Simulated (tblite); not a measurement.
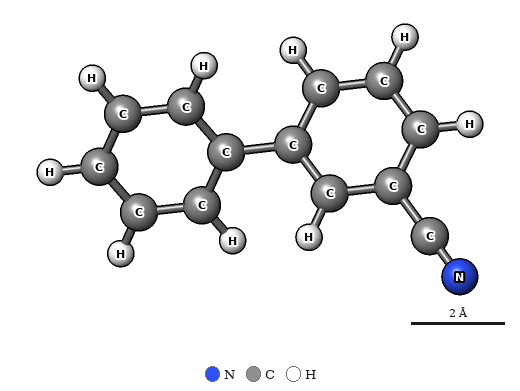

**Figure 1.** The structure (ball-and-stick view, seen on its broad side). Bond lengths as drawn: C–C 1.38 to 1.47 Å, C–H 1.08 Å and C–N 1.15 Å.

**Frequency calculation, with input and output: C13H9N**

The run: frequency calculation of C13H9N. Method and program: GFN2-xTB harmonic vibrations, gas phase (tblite 0.8.0).

It belongs to a series of runs on one base structure; here: H replaced by CN.

Input
```
{"job": {"kind": "ir", "xc": "GFN2-xTB", "basis": "xTB"}, "charge": 0, "multiplicity": 1}
N      4.419521    -2.496069     0.486466
C      3.684271    -1.631257     0.325593
C      2.780757    -0.562953     0.117500
C      3.269676     0.716394    -0.148279
C      2.375960     1.749683    -0.356895
C      1.012287     1.519003    -0.300854
C      0.511886     0.244795    -0.033626
C     -0.938397     0.002940     0.020983
C     -1.489810    -1.131866    -0.568882
C     -2.853367    -1.355040    -0.521223
C     -3.685224    -0.452369     0.119715
C     -3.146035     0.677398     0.711742
C     -1.783422     0.905857     0.661584
C      1.408809    -0.796558     0.175470
H      4.335297     0.884981    -0.191215
H      2.744861     2.742515    -0.567600
H      0.323772     2.330263    -0.486364
H     -0.847873    -1.829576    -1.087188
H     -3.268912    -2.236324    -0.987103
H     -4.750160    -0.627634     0.156004
H     -3.790787     1.382739     1.215181
H     -1.365983     1.779639     1.140976
H      1.048120    -1.789575     0.401030
```

The first line tells a small driver script what to run in tblite; the rest is the geometry in Å.

Launched with:
```bash
OMP_NUM_THREADS=1 python <driver script> task.json out
```

Output
```
mode    cm-1     km/mol
  1      51.3      0.95
  2      75.1      1.56
  3      87.6      1.00
  4     138.4      4.26
  5     150.2      3.82
  6     252.3      0.29
  7     297.4      0.75
  8     329.6      0.92
  9     355.1      2.58
 10     373.2      0.33
 11     436.9      1.94
 12     459.1      3.80
 13     497.3      1.33
 14     549.8      5.12
 15     585.9      0.45
 16     591.0      1.08
 17     609.9      4.18
 18     660.5      4.08
 19     674.2      1.87
 20     698.4      0.55
 21     755.1     31.27
 22     799.9      9.65
 23     860.9      0.39
 24     876.5      1.50
 25     884.5      0.40
 26     901.7      0.36
 27     906.4      0.17
 28     929.1      0.81
 29     932.5      0.02
 30     933.5      0.03
 31     978.1      1.11
 32     990.5      0.30
 33    1081.3      0.01
 34    1090.2      0.02
 35    1122.3      0.16
 36    1129.4      0.41
 37    1182.3      0.01
 38    1183.7      3.77
 39    1198.1      3.81
 40    1203.3      2.71
 41    1261.5      0.28
 42    1281.9      0.57
 43    1302.6      5.60
 44    1316.3      0.89
 45    1321.4      0.78
 46    1408.7      3.22
 47    1434.9      1.02
 48    1455.1      1.60
 49    1488.0      0.58
 50    1567.5      6.08
 51    1581.2      2.49
 52    1585.5      1.67
 53    1600.8      0.53
 54    2377.0    253.98
 55    3074.1      7.50
 56    3075.1      6.00
 57    3080.9     17.58
 58    3081.9      9.77
 59    3087.1     55.47
 60    3089.2     25.03
 61    3090.1     43.61
 62    3095.5     57.71
 63    3098.3     33.88
```

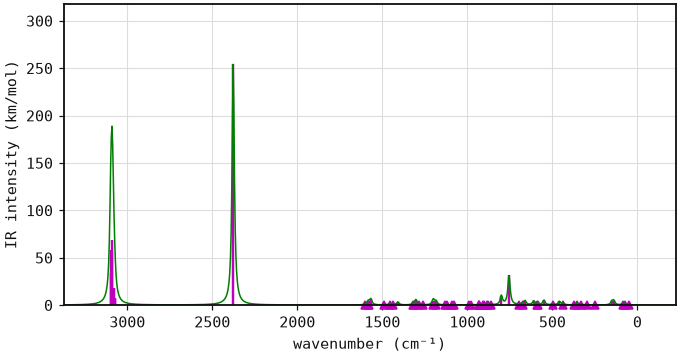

**Figure 2.** Harmonic infrared spectrum, unscaled: sticks (degenerate modes added up, dark ones marked on the axis) with a Lorentzian envelope of 16 cm⁻¹ full width, scaled to the tallest stick. 63 modes from 51 to 3098 cm⁻¹, none imaginary. The strongest line is at 2377 cm⁻¹ (254 km/mol).

Results in brief

```csv
quantity,value
outcome,converged
total energy,−960.2127 eV
zero-point energy,109.4580 kcal/mol
hardware,"1 CPU thread, shared host"
wall time,1.4 s
peak memory,0.18 GiB
```

Hardware used: one thread of Arm Neoverse V1. The machine was shared with other jobs.
